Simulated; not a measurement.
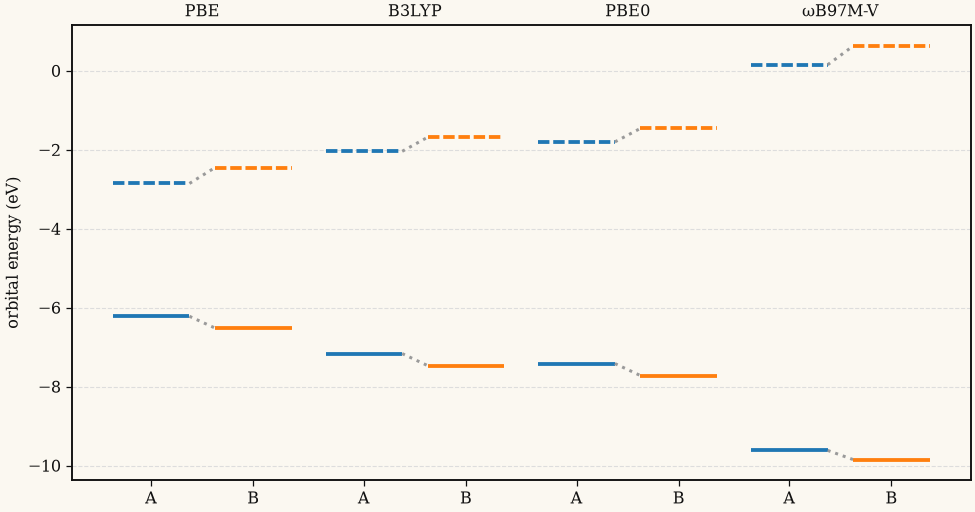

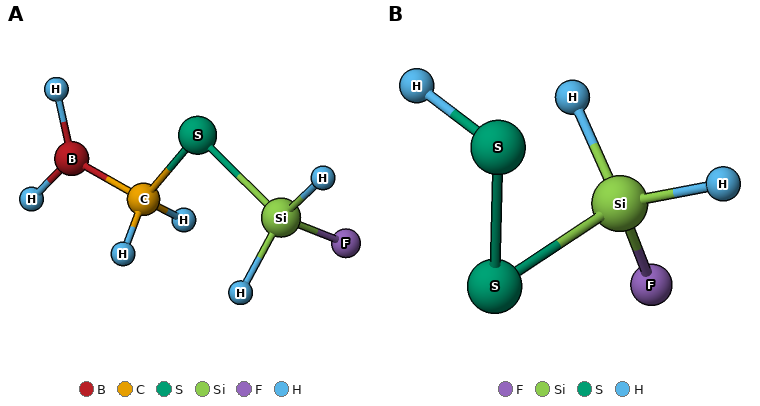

One change: A, CH₆BFSSi (SMILES BCS[SiH2]F), becomes B, SiH₃S₂F (SMILES F[SiH2]SS). CH₄B (bound through C) on S is replaced by SH. HOMO (solid) and LUMO (dashed) computed in def2-TZVPP at PBE0-D4/def2-TZVP geometries, both minima by their frequencies, gas phase. Empty levels above zero depend strongly on the basis.

### What does the change do to HOMO and LUMO?

PBE: the HOMO falls by 0.30 eV, the LUMO rises by 0.40 eV, and the separation goes from 3.36 to 4.06 eV. B3LYP: the HOMO falls by 0.31 eV, the LUMO rises by 0.36 eV, and the separation goes from 5.12 to 5.79 eV. PBE0: the HOMO falls by 0.30 eV, the LUMO rises by 0.34 eV, and the separation goes from 5.62 to 6.26 eV. ωB97M-V: the HOMO falls by 0.23 eV, the LUMO rises by 0.48 eV, and the separation goes from 9.77 to 10.48 eV.

### Do the functionals agree on the effect?

They agree on the direction for both levels; the HOMO shift lies between −0.31 and −0.23 eV and the LUMO shift between 0.34 and 0.48 eV, while the separations themselves differ by up to 6.4 eV between functionals.

Known limits of this run: one conformer of each flexible molecule.
